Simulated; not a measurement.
# A series of single points on ZnSe

System: ZnSe (slab, 4 atoms in the cell).
Method: DFT PBE+D3(BJ), scalar-relativistic, plane waves, PAW, PAW set soft_1, no spin polarisation.

The 5 runs differ only in the geometry, by a shift of atoms along one path in a fixed cell. The shift s is measured from run 3: Se4 moves along the Cartesian direction (1.00, 0.00, 0.00), and Zn3 with it in fixed proportion.

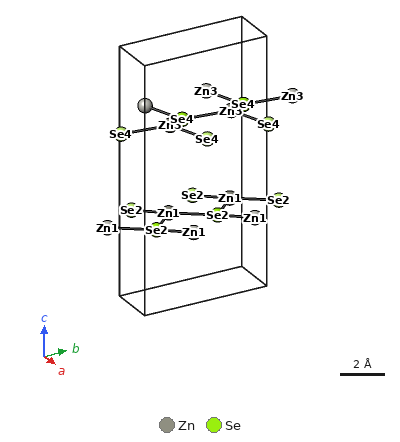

Figure 1. The structure of run 3 (ball-and-stick view of the 1 × 2 repeat of the cell, with the vacuum cut short, seen slightly off an axis; neighbours outside the cell are drawn fainter; atoms are numbered from 1 in the order of the input).

**Input of run 3**
```yaml
crystal:
  lattice:
    - [4.0653987105, 0.0, 0.0]
    - [-2.0326993553, 3.5207385598, 0.0]
    - [0.0, 0.0, 18.0124956059]
  atoms:
    - { symbol: Zn, position: [0.3333333333, 0.6666666667, 0.2640526836] }
    - { symbol: Se, position: [0.6666666667, 0.3333333333, 0.2498265703] }
    - { symbol: Zn, position: [0.6666666667, 0.5555555556, 0.5142261133] }
    - { symbol: Se, position: [0.3333333333, 0.8888888889, 0.5] }
basis:
  ecutwfc: 420
kpoints:
  mp_grid: { grid: [9, 9, 1] }
hamiltonian:
  xc: pbe
  pseudopotentials: { kind: paw, paw: { folder: soft_1 } }
  dispersion: d3bj
scf:
  occupations: { method: gaussian, width: 0.05 }
output:
  forces: true
  eigenvalues: true
efield:
  axis: 3
  dipole_correction: true
  ramp_width: 0.04
```

Command:
```bash
dft run input.yaml --threads 1 --pin off --max-ram 3072MiB --backend cpu --events-out ev --progress --plain --runs-dir out
```

Run 2 differs from it as follows:
```diff
-    - { symbol: Zn, position: [0.6666666667, 0.5555555556, 0.5142261133] }
-    - { symbol: Se, position: [0.3333333333, 0.8888888889, 0.5] }
+    - { symbol: Zn, position: [1.5555555556, 0.5555555556, 0.5142261133] }
+    - { symbol: Se, position: [1.2222222222, 0.8888888889, 0.5] }
```

**Results, with one run withheld**

```csv
run,shift s of Se4 (Å),"free energy per atom, from the lowest run given (meV)",gap on the mesh (eV),force along the path (eV/Å)
1,−1.3551,3.40,1.32,0.004
2,−0.4517,?,?,?
3,0.0000,0.41,1.29,0.007
4,0.4517,0.00,1.29,0.000
5,1.8068,2.63,1.31,−0.009
```

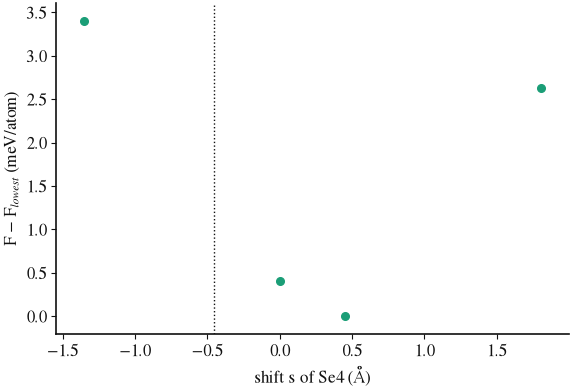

Figure 2. Free energy per atom of the runs given; the dotted line marks run 2.

What should run 2 give?

A quadratic polynomial in the coordinate, fitted to the 4 runs given, misses them by at most 0.15 meV per atom. With x = s − 0.2258, it reads F = 0.14647 − 0.25692 x + 1.1477 x² (meV per atom). At run 2 it gives 0.85 meV per atom, and the run itself gives 1.46. The slope of the fit gives a force −dF/ds of 0.007 eV/Å along the path (summed over the atoms that move), and the printed forces give 0.011 eV/Å. The fit has its minimum at s = 0.3377 Å. So low a polynomial doesn't follow these energies more closely. The gap on the mesh lies between 1.29 eV (run 4) and 1.32 eV (run 1); run 2 has 1.30 eV. These are gaps of this functional on this mesh, which can miss the band edges; they aren't the measured gap.

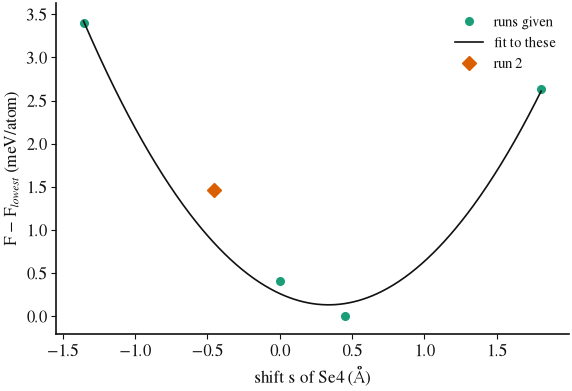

Figure 3. The fit and the withheld run.

**Output, shortened to warnings, some set-up lines, iterations and results (run 2)**
```
Basis set: ecut = 420 eV, 5017 PW (Γ), exchange–correlation on 60×60×250 points (8 copies of the dense FFT grid, shifted against one another)
Symmetry: 1 space group operations
k-points: 41 of 81 (time reversal used)
Initial density: superposition of atomic densities (neutral atoms: chi_scale 0, normalization atom)
[...]
SCF iter   1: F=—  HF=-17579.717750 eV  |F-HF|=—  |Δ(HF+E_count)|=         —  Δρ=2.50e-2  dr2=2.89e0  ethr=3.10e-3  p=-0.000 e·Å  D=-1.08e-5 V/Å  ΔV_dip=0.00 eV  …
SCF iter   2: F=—  HF=-17578.917310 eV  |F-HF|=—  |Δ(HF+E_count)|=   8.00e-1  Δρ=1.40e-2  dr2=3.35e-1  ethr=3.10e-3  p=0.083 e·Å  D=5.86e-2 V/Å  ΔV_dip=-1.06 eV  …
SCF iter   3: F=—  HF=-17578.832536 eV  |F-HF|=—  |Δ(HF+E_count)|=   8.48e-2  Δρ=5.54e-3  dr2=8.95e-2  ethr=5.97e-4  p=0.086 e·Å  D=6.07e-2 V/Å  ΔV_dip=-1.09 eV  …
SCF iter   4: F=—  HF=-17578.819811 eV  |F-HF|=—  |Δ(HF+E_count)|=   1.27e-2  Δρ=3.05e-3  dr2=1.30e-2  ethr=1.60e-4  p=0.086 e·Å  D=6.01e-2 V/Å  ΔV_dip=-1.08 eV  …
SCF iter   5: F=—  HF=-17578.822339 eV  |F-HF|=—  |Δ(HF+E_count)|=   2.53e-3  Δρ=5.87e-4  dr2=8.30e-4  ethr=2.32e-5  p=0.087 e·Å  D=6.13e-2 V/Å  ΔV_dip=-1.10 eV  …
SCF iter   6: F=—  HF=-17578.822446 eV  |F-HF|=—  |Δ(HF+E_count)|=   1.07e-4  Δρ=1.37e-4  dr2=5.82e-5  ethr=1.48e-6  p=0.087 e·Å  D=6.12e-2 V/Å  ΔV_dip=-1.10 eV  …
SCF iter   7: F=—  HF=-17578.822480 eV  |F-HF|=—  |Δ(HF+E_count)|=   3.38e-5  Δρ=7.49e-5  dr2=8.26e-6  ethr=1.04e-7  p=0.087 e·Å  D=6.13e-2 V/Å  ΔV_dip=-1.10 eV  …
SCF iter   8: F=—  HF=-17578.822488 eV  |F-HF|=—  |Δ(HF+E_count)|=   8.46e-6  Δρ=4.38e-5  dr2=2.80e-6  ethr=1.48e-8  p=0.088 e·Å  D=6.15e-2 V/Å  ΔV_dip=-1.11 eV  …
SCF iter   9: F=—  HF=-17578.822488 eV  |F-HF|=—  |Δ(HF+E_count)|=   1.06e-7  Δρ=2.66e-5  dr2=9.58e-7  ethr=5.00e-9  p=0.088 e·Å  D=6.15e-2 V/Å  ΔV_dip=-1.11 eV  …
SCF iter  10: F=-17578.822488 eV  HF=-17578.822488 eV  |F-HF|=5.84e-9  |Δ(HF+E_count)|=   3.74e-7  Δρ=3.50e-6  dr2=2.36e-8  ethr=1.79e-10  p=0.088 e·Å  D=6.15e-2 V/Å  …
SCF 1 converged in 10 iterations: F = -17578.822488 eV  dr2 = 2.36e-8
SCF converged after 10 iterations
Free energy (F): -17578.822488 eV
Harris-Foulkes:  -17578.822488 eV  (|F-HF|=5.84e-9)
Internal energy: -17578.822488 eV  (E = F + TS)
E sigma→0 (E₀):  -17578.822488 eV
Fermi energy:    -0.752766 eV
Dipole field:    D = 0.061539 V/Å  (p = 0.087680 e·Å, saw-weighted, corrected)
Work function:   Φ+ = 4.4035 eV   Φ− = 5.5120 eV
Levels:          The Fermi level and band energies are counted from a zero that moves with the ramp; work functions are not
--- Per-component energies (eV) ---
  E_band       = -1206.828043
  E_kinetic    = 514.476886
  E_local      = -29926.809038  (includes V_loc(G=0)·N_el)
  E_nonlocal   = 931.318107
  E_hartree    = 14385.490189
  E_xc         = -325.367257
  E_vxc        = -280.300917  (∫ρ·V_xc dr)
  E_paw        = -8055.823968  (= ΣΔE_a)
  E_vpaw       = -1216.559111  (= ΣTr[D̂ρ^β])
  E_aug_tail   = -0.001276  (compensation charges beyond the density's cutoff)
  E_efield     = 0.002698  (sawtooth field / dipole correction)
  E_vefield    = 0.068472  (∫n·V_field dr)
  E_ewald      = 4898.577791
  E_disp       = -0.686620  (pairwise vdW)
  E_smearing   = -0.000000  (= −TS)
  E_closure    = -0.000000  (closes the sum)
  Σ components = -17578.822488   (vs F -17578.822488, Δ=0.00e0)
--- Forces (eV/Å), atoms counted from 1 ---
  atom   1  Zn    -0.01035779     0.00543512     0.06949027
  atom   2  Se    -0.00031974     0.00785180     0.04287530
  atom   3  Zn     0.00772866    -0.00214119    -0.04869000
  atom   4  Se     0.00294778    -0.01114430    -0.06371119
  max |Σ_I F_I| component: 3.56e-5 eV/Å
```

Run times: 5 timed runs behind this (PBE+D3(BJ) single point; inputs of 4 atoms) needed 21 to 35 s of wall time each (median 34 s), on one thread of Arm Neoverse V2. The hosts were shared with other jobs. The program was a development build.
